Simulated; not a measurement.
System: a (100) slab cut from EuHg (Pm-3m), ended by Eu above and Hg below, 6 atoms in the cell.

```xyz
6
Lattice="3.8956 0.0000 0.0000 0.0000 3.8956 0.0000 0.0000 0.0000 24.7389" Properties=species:S:1:pos:R:3 pbc="T T T"
Hg    1.9478    1.9478    7.5394
Eu    0.0000    0.0000    9.4404
Hg    1.9478    1.9478   11.4086
Eu    0.0000    0.0000   13.3494
Hg    1.9478    1.9478   15.3422
Eu    0.0000    0.0000   17.1368
```

Method: DFT PBE, scalar-relativistic, plane waves, PAW, spin-polarised, 9×9×1 k mesh, 420 eV cutoff.

What does the potential across the slab give for the work function?

The work function is 2.79 eV at the right face and 3.85 eV at the left. The vacuum level is 1.07 eV higher at the left than at the right, so the slab carries a dipole along its normal; the ramp in the vacuum, at or near the edge of the plot, is the dipole correction that keeps each side flat. The outermost atoms are 9.6 Å apart, which leaves 15.1 Å of vacuum in a cell 24.7 Å high.

The run may have settled in a state above the lowest, so this need not be the ground state. Spin-orbit coupling is left out, which matters for Hg and Eu.

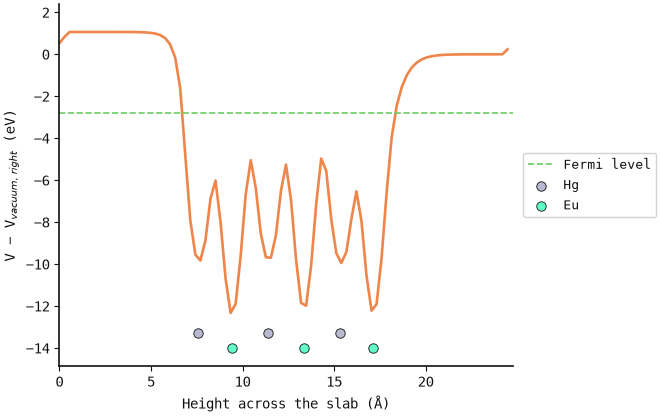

Plane-averaged electrostatic potential energy of an electron across the slab; circles at the bottom mark the heights of the atoms.

Run time: the run behind this (6 atoms in its input, 3 SCF iterations) took 2.4 min on 4 threads of Arm Neoverse V1, with a peak memory of 2 GiB. The command was `dft run input.yaml --threads 4 --pin off --max-ram 10240MiB --backend cpu --events-out ev --progress --plain --runs-dir out`. The host was shared, so the time is rough. The program was a development build.
